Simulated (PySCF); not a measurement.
**C3H8GeOS: a tour of settings**

Aim: see how C3H8GeOS (`CC(=S)C[O][GeH3]`) answers to the choice of functional, basis, grid and SCF options.

Computed with PySCF 2.14.0, with density-fitted response routines of our own, on a single molecule, in the gas phase or a continuum. Atoms count from 0, in the outputs and in this text.

## (1) The molecule as given

14 atoms, charge 0, multiplicity 1; geometry from: GFN2-xTB.

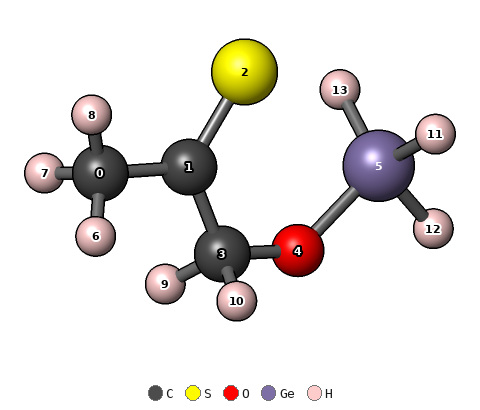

The starting geometry (carbon dark grey, sulfur yellow, oxygen red, germanium purple, hydrogen pink), atoms numbered; sticks join atoms by distance.

## (2) Nuclear shieldings: PBE0/pcSseg-1

What the job is given:

```
{"job": {"kind": "nmr", "xc": "PBE0", "basis": "pcSseg-1"}, "charge": 0, "multiplicity": 1}
C     -2.328744     0.489786    -0.262331
C     -0.882289     0.548672     0.087849
S     -0.286061     1.696927     1.061539
C     -0.023344    -0.513193    -0.521513
O      1.347967    -0.416338    -0.374658
Ge     2.438227     0.621325     0.557382
H     -2.688345    -0.537775    -0.280842
H     -2.474113     0.908437    -1.259745
H     -2.914150     1.077387     0.439505
H     -0.252221    -0.550710    -1.599126
H     -0.360539    -1.474561    -0.095616
H      2.274398     0.478423     2.042862
H      3.675725    -0.094034     0.101764
H      2.472811     2.045207     0.080766
```

Method: GIAO PBE0/pcSseg-1 NMR shielding, non-relativistic, gas phase.

Started as:

```console
$ OMP_NUM_THREADS=1 python probes_run.py task.json out
```

One launch serves the whole session: the jobs run in the order shown.

The log of the run:

```text
coarse grid: 54232 points
cycle   1  E = -2668.4982615414  dE =  8.306e-02  |g| = 1.106e+00  |ddm| = 3.553e+00
cycle   2  E = -2668.2529294140  dE =  2.453e-01  |g| = 1.552e+00  |ddm| = 1.979e+00
cycle   3  E = -2668.6208986547  dE = -3.680e-01  |g| = 2.962e-01  |ddm| = 1.536e+00
cycle   4  E = -2668.6366730794  dE = -1.577e-02  |g| = 8.149e-02  |ddm| = 2.879e-01
cycle   5  E = -2668.6374072695  dE = -7.342e-04  |g| = 4.331e-02  |ddm| = 1.253e-01
cycle   6  E = -2668.6379204148  dE = -5.131e-04  |g| = 6.040e-03  |ddm| = 5.419e-02
cycle   7  E = -2668.6379269393  dE = -6.525e-06  |g| = 1.257e-03  |ddm| = 7.252e-03
final grid: 112592 points
cycle   8  E = -2668.6379654294  dE = -4.536e-08  |g| = 1.376e-03  |ddm| = 4.209e-03
cycle   9  E = -2668.6379651412  dE =  2.882e-07  |g| = 1.843e-03  |ddm| = 3.953e-03
cycle  10  E = -2668.6379658304  dE = -6.892e-07  |g| = 4.112e-04  |ddm| = 2.268e-03
cycle  11  E = -2668.6379658732  dE = -4.275e-08  |g| = 6.154e-05  |ddm| = 4.580e-04
cycle  12  E = -2668.6379658740  dE = -8.167e-10  |g| = 1.328e-05  |ddm| = 7.482e-05
converged SCF energy = -2668.6379658740

GIAO shielding tensors (ppm)
atom      isotropic    diamagn.    paramagn.     s11        s22        s33       span
  0 C      149.398     247.677     -98.280    125.171    137.971    185.051     59.880
  1 C      -88.075     263.478    -351.553   -259.140   -131.500    126.416    385.556
  2 S     -277.089    1059.477   -1336.566  -1248.497   -337.388    754.618   2003.114
  3 C      105.457     243.226    -137.769     77.878    101.095    137.397     59.518
  4 O      327.978     401.270     -73.291    275.967    310.760    397.208    121.241
  5 Ge    1422.938    2753.859   -1330.921   1314.123   1333.848   1620.843    306.720
  6 H       29.001      29.053      -0.052     25.383     28.767     32.854      7.471
  7 H       29.051      28.126       0.926     26.125     27.270     33.759      7.634
  8 H       28.587      28.862      -0.276     24.531     28.739     32.490      7.959
  9 H       26.303      29.858      -3.555     20.785     25.896     32.228     11.442
 10 H       26.615      29.773      -3.158     21.120     26.371     32.352     11.232
 11 H       25.918      28.552      -2.634     19.345     22.563     35.845     16.500
 12 H       26.932      28.354      -1.422     19.304     22.803     38.689     19.385
 13 H       25.927      28.617      -2.690     19.101     22.910     35.771     16.670
```

Wall time 44 s (1 thread of Intel Xeon at 2.70GHz, shared host); peak memory 0.87 GiB.

The references, computed at this level on geometries of the same kind, shield at (ppm): 1H TMS 31.72, 13C TMS 186.9, 17O H2O 336.1, 33S CS2 504, 73Ge GeMe4 1331. Their shielding less the atom's gives the shift. The references are single molecules in the gas phase, so shifts against H2O, NH3, PH3, H3PO4 or CFCl3 are not on the usual liquid scales and can be off by tens of ppm. Atoms listed in one row are averaged.

| atoms | environment | σ (ppm) | δ (ppm) |
| --- | --- | --- | --- |
| C1 | thiocarbonyl carbon | -88.1 | 275.0 |
| C3 | sp3 CH2 bonded to O | 105.5 | 81.5 |
| C0 | methyl carbon | 149.4 | 37.5 |
| H11, H12, H13 | hydrogen on a germanium bonded to O | 26.26 | 5.46 |
| H9, H10 | hydrogen on an sp3 CH2 bonded to O | 26.46 | 5.26 |
| H6, H7, H8 | hydrogen on a methyl carbon | 28.88 | 2.84 |
| S2 | thione sulfur | -277 | 781 |
| O4 | oxygen bonded to C, Ge | 328.0 | 8.1 |
| Ge5 | germanium bonded to O, 3 H | 1423 | -92 |

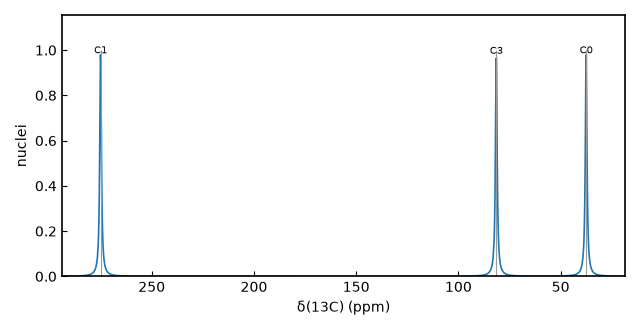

13C lines at the computed shifts, without couplings. Lines are broadened to a width of 0.95 ppm (Lorentzian).

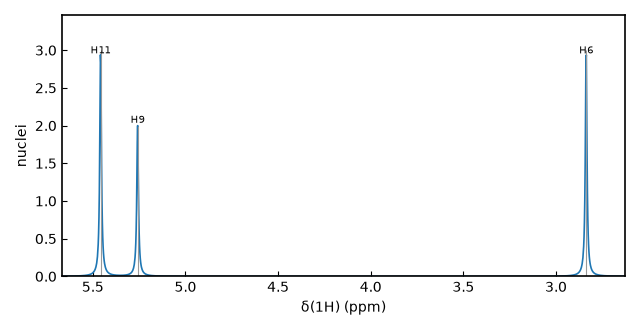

1H lines at the computed shifts, without couplings. Lines are broadened to a width of 0.01 ppm (Lorentzian).

Charges from the same density, by scheme (e):

| atoms | Mulliken | IAO | Hirshfeld | ESP fit |
| --- | --- | --- | --- | --- |
| C0 | -0.17 | -0.44 | -0.12 | -0.55 |
| C1 | -0.43 | -0.03 | 0.06 | 0.25 |
| S2 | -0.02 | -0.03 | -0.04 | -0.20 |
| C3 | 0.27 | -0.05 | 0.00 | 0.22 |
| O4 | -0.73 | -0.61 | -0.25 | -0.50 |
| Ge5 | 0.50 | 0.70 | 0.33 | 0.49 |

Hirshfeld charges:

C0 -0.12; C1 0.06; S2 -0.04; C3 0.00; O4 -0.25; Ge5 0.33; H6 0.06; H7 0.06; H8 0.05; H9 0.05; H10 0.05; H11 -0.08; H12 -0.09; H13 -0.08

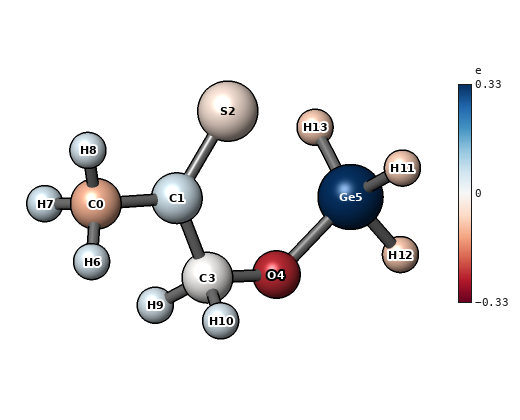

Hirshfeld charges, as colours on the atoms.

Mayer bond orders: C0–C1 1.01, C1–S2 1.87, C1–C3 0.94, C3–O4 0.97, O4–Ge5 0.74.

## (3) TDDFT and polarisability: PBE0/def2-SVPD

Same as in step 2 but for these lines:

```diff
@@ -1,2 +1,2 @@
-{"job": {"kind": "nmr", "xc": "PBE0", "basis": "pcSseg-1"}, "charge": 0, "multiplicity": 1}
+{"job": {"kind": "uv", "xc": "PBE0", "basis": "def2-SVPD", "nstates": 6, "ntriplets": 2}, "charge": 0, "multiplicity": 1}
 C     -2.328744     0.489786    -0.262331
```

With the program's defaults for keys left out, this is: TDDFT PBE0/def2-SVPD, vertical, gas phase, core orbitals frozen in the response.

The log of the run:

```text
coarse grid: 54232 points
cycle   1  E = -2668.2786117238  dE =  1.029e-01  |g| = 7.750e-01  |ddm| = 5.672e+00
cycle   2  E = -2668.0412677441  dE =  2.373e-01  |g| = 1.338e+00  |ddm| = 2.657e+00
cycle   3  E = -2668.3834310881  dE = -3.422e-01  |g| = 1.640e-01  |ddm| = 1.855e+00
cycle   4  E = -2668.3882694711  dE = -4.838e-03  |g| = 5.045e-02  |ddm| = 2.910e-01
cycle   5  E = -2668.3885733954  dE = -3.039e-04  |g| = 3.169e-02  |ddm| = 1.342e-01
cycle   6  E = -2668.3888586805  dE = -2.853e-04  |g| = 3.450e-03  |ddm| = 5.906e-02
cycle   7  E = -2668.3888613988  dE = -2.718e-06  |g| = 8.310e-04  |ddm| = 1.130e-02
final grid: 112592 points
cycle   8  E = -2668.3888946809  dE = -4.677e-08  |g| = 9.121e-04  |ddm| = 8.453e-03
cycle   9  E = -2668.3888945548  dE =  1.262e-07  |g| = 1.162e-03  |ddm| = 6.233e-03
cycle  10  E = -2668.3888948980  dE = -3.432e-07  |g| = 2.553e-04  |ddm| = 2.890e-03
cycle  11  E = -2668.3888949144  dE = -1.643e-08  |g| = 2.923e-05  |ddm| = 5.116e-04
cycle  12  E = -2668.3888949146  dE = -2.192e-10  |g| = 8.046e-06  |ddm| = 6.220e-05
converged SCF energy = -2668.3888949146

Static polarisability (au): isotropic 91.863, principal 69.972 94.663 110.955

Singlet excitations
state   eV       nm        f      main configurations
  1   2.7456    451.6   0.00029   H->L 0.99
  2   4.3335    286.1   0.02469   H-1->L 0.97
  3   5.0182    247.1   0.00129   H-2->L 0.93
  4   5.8874    210.6   0.13031   H-3->L 0.47, H->L+1 0.20, H->L+2 0.16
  5   5.9282    209.1   0.03217   H->L+1 0.58, H-4->L 0.30
  6   5.9878    207.1   0.05834   H-4->L 0.47, H->L+1 0.18, H-3->L 0.16

Triplet excitations (Tamm-Dancoff, eV): 2.3172 3.2994
```

Run time: 47 s. Hardware: 1 thread of Intel Xeon at 2.70GHz, shared host; peak memory 0.98 GiB.

Frontier orbitals and where they lie:

| orbital | eV | atoms |
| --- | --- | --- |
| HOMO−3 | -8.79 | S2 40 %, C1 25 %, O4 14 % |
| HOMO−2 | -8.57 | O4 48 %, Ge5 12 %, S2 11 % |
| HOMO−1 | -7.70 | O4 44 %, Ge5 11 %, C3 10 % |
| HOMO | -6.71 | S2 60 %, Ge5 10 %, C1 9 % |
| LUMO | -2.28 | C1 39 %, S2 39 %, C3 5 % |
| LUMO+1 | 0.27 | S2 18 %, Ge5 13 %, C0 12 % |
| LUMO+2 | 0.46 | Ge5 36 %, S2 16 %, H13 12 % |

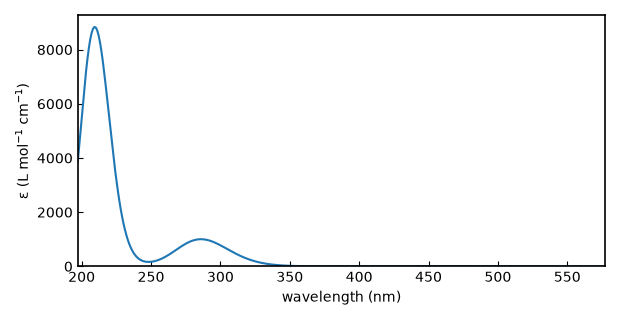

Absorption spectrum: each of the 6 states is a Gaussian band of 0.4 eV half-width at 1/e. Beyond the last state computed it falls off for lack of states.

Ground-state properties from the same run:

| property | computed |
| --- | --- |
| dipole moment (D) | 2.80 |
| polarisability (Å³) | 13.61 |
| HOMO–LUMO gap (eV) | 4.44 |
| −ε(HOMO) (eV) | 6.71 |

[end of part 1 of 2]
